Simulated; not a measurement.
## CH₄Cl₂GeS: geometry relaxation

CH₄Cl₂GeS, computed with RKS PBE0-D4/def2-SVP.

Figures and captions count atoms from 1; the log counts them from 0 in places.

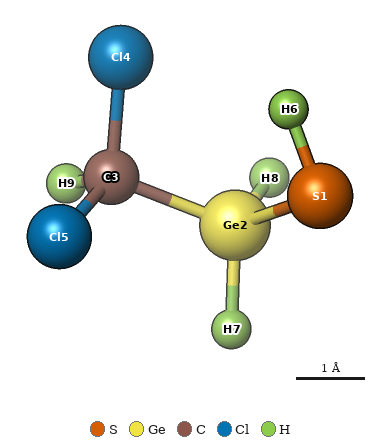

**Figure 1.** The structure as given in the input (ball-and-stick view, seen at a tilt; atoms are numbered from 1 in the order of the input). Sticks mark near contacts. Bond lengths as drawn: C–Cl 1.79 to 1.81 Å, C–Ge 2.00 Å, C–H 1.11 Å, Ge–H 1.55 Å, Ge–S 2.23 Å and H–S 1.37 Å.

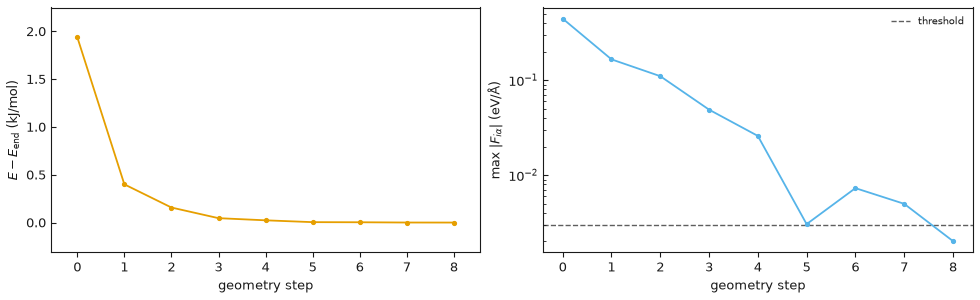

**Figure 2.** Progress of the relaxation, step by step (the first geometry is step 0 here and step 1 in the log).

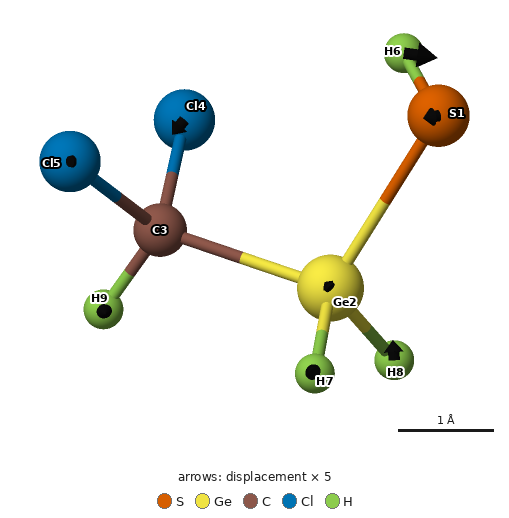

**Figure 3.** The starting structure with the displacements as black arrows, magnified 5 times (ball-and-stick view, seen at a tilt). The two geometries are laid on each other by the best rigid fit. The atom that moves furthest after the best rigid fit is H6 (0.072 Å). Largest moves by element: H 0.072 Å, Cl 0.041 Å, S 0.037 Å, Ge 0.019 Å, C 0.007 Å. Among the contacts that change: C3–Cl4 1.806 → 1.786 Å, S1–Ge2 2.230 → 2.211 Å, Ge2–C3 2.002 → 1.985 Å, C3–Cl5 1.788 → 1.772 Å. Over 8 geometry steps the energy falls by 1.94 kJ/mol. Largest force component: 0.45 eV/Å at the start, 0.002 eV/Å at the end. (Atoms are counted from 1 in the order of the input.)

The input that produced these results follows, with the program's output.

## Input file
```yaml
crystal:
  periodic: [false, false, false]
  atoms:
    - { symbol: S, position_ang: [-0.980871, -0.243951, -2.101579] }
    - { symbol: Ge, position_ang: [0.218347, -0.926697, -0.350004] }
    - { symbol: C, position_ang: [0.442177, 0.643335, 0.872628] }
    - { symbol: Cl, position_ang: [-1.198755, 1.231236, 1.344253] }
    - { symbol: Cl, position_ang: [1.419562, 1.9223, 0.094947] }
    - { symbol: H, position_ang: [-1.872109, 0.389775, -1.282988] }
    - { symbol: H, position_ang: [1.597074, -1.38803, -0.880375] }
    - { symbol: H, position_ang: [-0.488939, -2.040153, 0.471301] }
    - { symbol: H, position_ang: [0.952015, 0.365885, 1.814817] }
basis:
  gaussian: { orbitals: def2-SVP }
hamiltonian:
  xc: pbe0
  dispersion: d4
output:
  forces: true
relax:
  f_tol: 0.003
  max_steps: 120
```

Command:
```bash
dft run input.yaml --threads 1 --pin off --max-ram 2560MiB --backend cpu --events-out ev --progress --plain --runs-dir out
```

## Log
```
The last accepted step is kept in [file] (removed where the run ends without a failure and the disk answers)
Engine: dft, x86_64-unknown-linux-gnu
Functional definition: PBE0
  parameter a = 0.25
  parameter kappa = 0.804
  parameter beta = 0.06672455060314922
  exchange = (1 - a)*pbe_x(kappa = kappa, mu = beta*pi^2/3) + a*exact_x
  correlation = pbe_c(beta = beta)
1237 factors; integrals over basis functions are off by at most 2.7e-4 eV
mean field evaluation 1: about -93461.0050 eV, gradient 2.2e1 eV
mean field evaluation 2: about -93460.7027 eV, gradient 2.5e1 eV
mean field evaluation 4: about -93461.9592 eV, gradient 1.5e0 eV
mean field evaluation 8: about -93461.9865 eV, gradient 5.4e-2 eV
mean field -93461.98653695 eV, -3434.6646544233 hartree, gradient 3.6e-5 eV, S^2 0.000000; 0 other end points of the search recorded, 0 dependent functions left out
the calculation of the forces begins
reference -93461.98656219 eV, -3434.6646553506 hartree; 46, 46 occupied and 74, 74 virtual orbitals, 1237 factors
relax step   1: F+E_penalty+E_count = -93462.25486922 eV  Δ(F+E_penalty+E_count) = +0.000e0 eV  max|allowed force component| = 4.463e-1 eV/Å  Δτ_max = 0.0000 Å  (26 SCF iters, accepted)
these checks for a lower state are left out or cut short: starts, cluster_reference, orbital_swaps, neighbouring_geometries, increment
1237 factors; integrals over basis functions are off by at most 2.9e-4 eV
mean field evaluation 16: about -93461.9704 eV, gradient 1.8e0 eV
mean field -93462.00074528 eV, -3434.6651765696 hartree, gradient 5.8e-6 eV, S^2 0.000000; 0 other end points of the search recorded, 0 dependent functions left out
the calculation of the forces begins
reference -93462.00077053 eV, -3434.6651774977 hartree; 46, 46 occupied and 74, 74 virtual orbitals, 1237 factors
relax step   2: F+E_penalty+E_count = -93462.27082175 eV  Δ(F+E_penalty+E_count) = -1.595e-2 eV  max|allowed force component| = 1.661e-1 eV/Å  Δτ_max = 0.0239 Å  (29 SCF iters, accepted)
these checks for a lower state are left out or cut short: starts, cluster_reference, orbital_swaps, neighbouring_geometries, increment
1237 factors; integrals over basis functions are off by at most 2.9e-4 eV
mean field -93462.00291975 eV, -3434.6652564801 hartree, gradient 5.9e-6 eV, S^2 0.000000; 0 other end points of the search recorded, 0 dependent functions left out
the calculation of the forces begins
reference -93462.00294488 eV, -3434.6652574035 hartree; 46, 46 occupied and 74, 74 virtual orbitals, 1237 factors
relax step   3: F+E_penalty+E_count = -93462.27333640 eV  Δ(F+E_penalty+E_count) = -2.515e-3 eV  max|allowed force component| = 1.104e-1 eV/Å  Δτ_max = 0.0359 Å  (29 SCF iters, accepted)
these checks for a lower state are left out or cut short: starts, cluster_reference, orbital_swaps, neighbouring_geometries, increment
1237 factors; integrals over basis functions are off by at most 2.9e-4 eV
mean field evaluation 32: about -93462.0043 eV, gradient 7.5e-4 eV
mean field -93462.00425200 eV, -3434.6653054392 hartree, gradient 2.6e-5 eV, S^2 0.000000; 0 other end points of the search recorded, 0 dependent functions left out
the calculation of the forces begins
reference -93462.00427718 eV, -3434.6653063647 hartree; 46, 46 occupied and 74, 74 virtual orbitals, 1237 factors
relax step   4: F+E_penalty+E_count = -93462.27448876 eV  Δ(F+E_penalty+E_count) = -1.152e-3 eV  max|allowed force component| = 4.903e-2 eV/Å  Δτ_max = 0.0184 Å  (24 SCF iters, accepted)
these checks for a lower state are left out or cut short: starts, cluster_reference, orbital_swaps, neighbouring_geometries, increment
1237 factors; integrals over basis functions are off by at most 2.9e-4 eV
mean field -93462.00472673 eV, -3434.6653228851 hartree, gradient 1.4e-5 eV, S^2 0.000000; 0 other end points of the search recorded, 0 dependent functions left out
the calculation of the forces begins
reference -93462.00475193 eV, -3434.6653238111 hartree; 46, 46 occupied and 74, 74 virtual orbitals, 1237 factors
relax step   5: F+E_penalty+E_count = -93462.27472210 eV  Δ(F+E_penalty+E_count) = -2.333e-4 eV  max|allowed force component| = 2.592e-2 eV/Å  Δτ_max = 0.0164 Å  (24 SCF iters, accepted)
these checks for a lower state are left out or cut short: starts, cluster_reference, orbital_swaps, neighbouring_geometries, increment
1237 factors; integrals over basis functions are off by at most 2.9e-4 eV
mean field -93462.00500903 eV, -3434.6653332594 hartree, gradient 5.5e-6 eV, S^2 0.000000; 0 other end points of the search recorded, 0 dependent functions left out
the calculation of the forces begins
reference -93462.00503425 eV, -3434.6653341862 hartree; 46, 46 occupied and 74, 74 virtual orbitals, 1237 factors
relax step   6: F+E_penalty+E_count = -93462.27492120 eV  Δ(F+E_penalty+E_count) = -1.991e-4 eV  max|allowed force component| = 3.048e-3 eV/Å  Δτ_max = 0.0224 Å  (29 SCF iters, accepted)
these checks for a lower state are left out or cut short: starts, cluster_reference, orbital_swaps, neighbouring_geometries, increment
1237 factors; integrals over basis functions are off by at most 2.9e-4 eV
mean field -93462.00506966 eV, -3434.6653354875 hartree, gradient 2.1e-5 eV, S^2 0.000000; 0 other end points of the search recorded, 0 dependent functions left out
the calculation of the forces begins
reference -93462.00509488 eV, -3434.6653364144 hartree; 46, 46 occupied and 74, 74 virtual orbitals, 1237 factors
relax step   7: F+E_penalty+E_count = -93462.27493309 eV  Δ(F+E_penalty+E_count) = -1.189e-5 eV  max|allowed force component| = 7.299e-3 eV/Å  Δτ_max = 0.0081 Å  (24 SCF iters, accepted)
these checks for a lower state are left out or cut short: starts, cluster_reference, orbital_swaps, neighbouring_geometries, increment
1237 factors; integrals over basis functions are off by at most 2.9e-4 eV
mean field -93462.00513597 eV, -3434.6653379244 hartree, gradient 1.3e-5 eV, S^2 0.000000; 0 other end points of the search recorded, 0 dependent functions left out
the calculation of the forces begins
reference -93462.00516120 eV, -3434.6653388516 hartree; 46, 46 occupied and 74, 74 virtual orbitals, 1237 factors
relax step   8: F+E_penalty+E_count = -93462.27496072 eV  Δ(F+E_penalty+E_count) = -2.763e-5 eV  max|allowed force component| = 4.988e-3 eV/Å  Δτ_max = 0.0083 Å  (24 SCF iters, accepted)
these checks for a lower state are left out or cut short: starts, cluster_reference, orbital_swaps, neighbouring_geometries, increment
1237 factors; integrals over basis functions are off by at most 2.9e-4 eV
mean field evaluation 64: about -93462.0052 eV, gradient 7.0e-5 eV
mean field -93462.00515336 eV, -3434.6653385637 hartree, gradient 7.0e-5 eV, S^2 0.000000; 0 other end points of the search recorded, 0 dependent functions left out
the calculation of the forces begins
reference -93462.00517860 eV, -3434.6653394910 hartree; 46, 46 occupied and 74, 74 virtual orbitals, 1237 factors
relax step   9: F+E_penalty+E_count = -93462.27496491 eV  Δ(F+E_penalty+E_count) = -4.187e-6 eV  max|allowed force component| = 2.019e-3 eV/Å  Δτ_max = 0.0031 Å  (21 SCF iters, accepted)
1237 factors; integrals over basis functions are off by at most 2.9e-4 eV
mean field -93462.00515336 eV, -3434.6653385637 hartree, gradient 7.0e-5 eV, S^2 0.000000; 1 other end points of the search recorded, 0 dependent functions left out
the calculation of the forces begins
reference -93462.00517860 eV, -3434.6653394910 hartree; 46, 46 occupied and 74, 74 virtual orbitals, 1237 factors
Total energy: -93462.27499014 eV, -3434.6752548824 hartree
Atom 0 at    -0.949902    -0.225373    -2.094314 Å, force    -0.000658     0.000692     0.000319 eV/Å
Atom 1 at     0.214312    -0.909383    -0.343186 Å, force    -0.000344     0.000483    -0.000342 eV/Å
Atom 2 at     0.448556     0.640252     0.874697 Å, force     0.001418    -0.002019    -0.000508 eV/Å
Atom 3 at    -1.165729     1.224529     1.367376 Å, force    -0.000960     0.000262     0.001085 eV/Å
Atom 4 at     1.404993     1.914186     0.097881 Å, force     0.000703     0.000133    -0.000548 eV/Å
Atom 5 at    -1.905095     0.335619    -1.317392 Å, force     0.000695    -0.000651    -0.000603 eV/Å
Atom 6 at     1.581656    -1.377711    -0.858143 Å, force    -0.000113    -0.000158    -0.000215 eV/Å
Atom 7 at    -0.511178    -2.005776     0.457768 Å, force     0.000514     0.000126     0.000212 eV/Å
Atom 8 at     0.970888     0.357355     1.798313 Å, force    -0.001256     0.001132     0.000598 eV/Å
Dipole moment:     0.095224    -0.262663     0.311896 e Å
```

## Trajectory as extended XYZ (Å, eV, eV/Å), 9 frames, from step=1 to step=9
```
9
Properties=species:S:1:pos:R:3:forces:R:3 step=1 energy=-93462.25487
S    -0.9809   -0.2440   -2.1016   -0.0587   0.0665   0.4463
Ge    0.2183   -0.9267   -0.3500    0.0002   0.0520  -0.0191
C     0.4422    0.6433    0.8726   -0.0324   0.0348   0.0203
Cl   -1.1988    1.2312    1.3443    0.3891  -0.1008  -0.1201
Cl    1.4196    1.9223    0.0949   -0.2490  -0.2617   0.1752
H    -1.8721    0.3898   -1.2830    0.1826  -0.1374  -0.2145
H     1.5971   -1.3880   -0.8804   -0.1938   0.0748   0.0904
H    -0.4889   -2.0402    0.4713    0.0968   0.1798  -0.1292
H     0.9520    0.3659    1.8148   -0.1348   0.0920  -0.2493
9
Properties=species:S:1:pos:R:3:forces:R:3 step=2 energy=-93462.27082
S    -0.9745   -0.2418   -2.0786   -0.0550   0.0517   0.0245
Ge    0.2227   -0.9258   -0.3471   -0.0552   0.0694   0.0670
C     0.4451    0.6312    0.8694   -0.0711   0.1613   0.0077
Cl   -1.1847    1.2234    1.3386    0.1661  -0.0786  -0.0323
Cl    1.4035    1.9132    0.0923   -0.0678  -0.1287   0.0649
H    -1.8854    0.3963   -1.2981    0.1264  -0.0944  -0.0377
H     1.5950   -1.3806   -0.8645   -0.0361   0.0073  -0.0121
H    -0.4881   -2.0260    0.4643    0.0207   0.0067  -0.0114
H     0.9549    0.3639    1.8068   -0.0280   0.0054  -0.0706
9
Properties=species:S:1:pos:R:3:forces:R:3 step=3 energy=-93462.27334
S    -0.9646   -0.2426   -2.0874   -0.0399   0.0341   0.0225
Ge    0.2139   -0.9175   -0.3466    0.0412  -0.0186   0.0031
C     0.4402    0.6336    0.8681   -0.0501   0.1104  -0.0122
Cl   -1.1791    1.2261    1.3454    0.0236  -0.0273  -0.0053
Cl    1.3999    1.9076    0.0931    0.0050  -0.0167   0.0037
H    -1.8615    0.3746   -1.2824   -0.0249   0.0057  -0.0458
H     1.5801   -1.3721   -0.8686    0.0497  -0.0223  -0.0006
H    -0.4925   -2.0172    0.4619   -0.0263  -0.0341   0.0200
H     0.9520    0.3613    1.7995    0.0217  -0.0313   0.0145
9
Properties=species:S:1:pos:R:3:forces:R:3 step=4 energy=-93462.27449
S    -0.9662   -0.2405   -2.0855   -0.0128   0.0147  -0.0019
Ge    0.2163   -0.9181   -0.3452    0.0014   0.0023   0.0089
C     0.4414    0.6358    0.8682   -0.0264   0.0490   0.0049
Cl   -1.1778    1.2234    1.3488    0.0241  -0.0130  -0.0078
Cl    1.4016    1.9093    0.0938   -0.0060  -0.0125   0.0038
H    -1.8747    0.3779   -1.2948    0.0034  -0.0108  -0.0128
H     1.5849   -1.3752   -0.8640    0.0134  -0.0066  -0.0054
H    -0.4922   -2.0190    0.4635   -0.0089  -0.0102   0.0064
H     0.9552    0.3600    1.7982    0.0119  -0.0129   0.0039
9
Properties=species:S:1:pos:R:3:forces:R:3 step=5 energy=-93462.27472
S    -0.9607   -0.2387   -2.0898   -0.0013   0.0084  -0.0062
Ge    0.2146   -0.9153   -0.3440    0.0008  -0.0010   0.0096
C     0.4427    0.6373    0.8711   -0.0156   0.0259  -0.0068
Cl   -1.1733    1.2233    1.3601    0.0127  -0.0091  -0.0086
Cl    1.3998    1.9106    0.0936   -0.0015  -0.0001   0.0004
H    -1.8817    0.3682   -1.3060   -0.0081  -0.0021  -0.0001
H     1.5831   -1.3751   -0.8616    0.0109  -0.0053  -0.0022
H    -0.4979   -2.0155    0.4626   -0.0071  -0.0059   0.0036
H     0.9620    0.3589    1.7971    0.0092  -0.0109   0.0102
9
Properties=species:S:1:pos:R:3:forces:R:3 step=6 energy=-93462.27492
S    -0.9550   -0.2310   -2.0924    0.0030   0.0010   0.0003
Ge    0.2145   -0.9124   -0.3436    0.0006   0.0020   0.0023
C     0.4459    0.6392    0.8727    0.0019  -0.0014   0.0003
Cl   -1.1691    1.2234    1.3635   -0.0015  -0.0007   0.0012
Cl    1.4022    1.9132    0.0959    0.0012   0.0000  -0.0012
H    -1.8945    0.3507   -1.3116   -0.0030  -0.0012  -0.0001
H     1.5831   -1.3768   -0.8589   -0.0015  -0.0019  -0.0007
H    -0.5060   -2.0103    0.4601    0.0009   0.0014  -0.0013
H     0.9673    0.3576    1.7973   -0.0016   0.0009  -0.0008
9
Properties=species:S:1:pos:R:3:forces:R:3 step=7 energy=-93462.27493
S    -0.9515   -0.2280   -2.0936    0.0008   0.0011   0.0021
Ge    0.2154   -0.9108   -0.3435   -0.0073  -0.0027  -0.0009
C     0.4472    0.6399    0.8736    0.0058   0.0006  -0.0002
Cl   -1.1682    1.2217    1.3662    0.0011  -0.0016  -0.0010
Cl    1.4016    1.9157    0.0973    0.0011   0.0004  -0.0019
H    -1.8982    0.3442   -1.3145   -0.0009  -0.0010  -0.0013
H     1.5814   -1.3813   -0.8604    0.0004   0.0050   0.0039
H    -0.5088   -2.0059    0.4604    0.0003  -0.0015  -0.0016
H     0.9697    0.3582    1.7975   -0.0011  -0.0001   0.0009
9
Properties=species:S:1:pos:R:3:forces:R:3 step=8 energy=-93462.27496
S    -0.9502   -0.2260   -2.0944   -0.0011   0.0006   0.0036
Ge    0.2143   -0.9098   -0.3432    0.0004  -0.0002  -0.0011
C     0.4482    0.6402    0.8744    0.0044  -0.0050  -0.0007
Cl   -1.1662    1.2234    1.3673   -0.0036   0.0017   0.0024
Cl    1.4037    1.9148    0.0976    0.0013   0.0005  -0.0014
H    -1.9033    0.3381   -1.3170    0.0013  -0.0014  -0.0020
H     1.5815   -1.3786   -0.8583   -0.0008   0.0009   0.0003
H    -0.5107   -2.0059    0.4588    0.0003   0.0009  -0.0014
H     0.9710    0.3574    1.7978   -0.0023   0.0019   0.0000
9
Properties=species:S:1:pos:R:3:forces:R:3 step=9 energy=-93462.27497
S    -0.9499   -0.2254   -2.0943   -0.0007   0.0007   0.0003
Ge    0.2143   -0.9094   -0.3432   -0.0003   0.0005  -0.0003
C     0.4486    0.6403    0.8747    0.0014  -0.0020  -0.0005
Cl   -1.1657    1.2245    1.3674   -0.0010   0.0003   0.0011
Cl    1.4050    1.9142    0.0979    0.0007   0.0001  -0.0005
H    -1.9051    0.3356   -1.3174    0.0007  -0.0007  -0.0006
H     1.5817   -1.3777   -0.8581   -0.0001  -0.0002  -0.0002
H    -0.5112   -2.0058    0.4578    0.0005   0.0001   0.0002
H     0.9709    0.3574    1.7983   -0.0013   0.0011   0.0006
```

## Summary

```tsv
quantity	value
outcome	converged
total energy	−93462.2750 eV
mean-field energy	−93462.0052 eV
largest force (length of the vector) at the end	0.003 eV/Å
hardware	1 thread of Intel Xeon (Sapphire Rapids), 64 GiB of memory available, shared host
wall time	61 s
peak memory	0.35 GiB
```
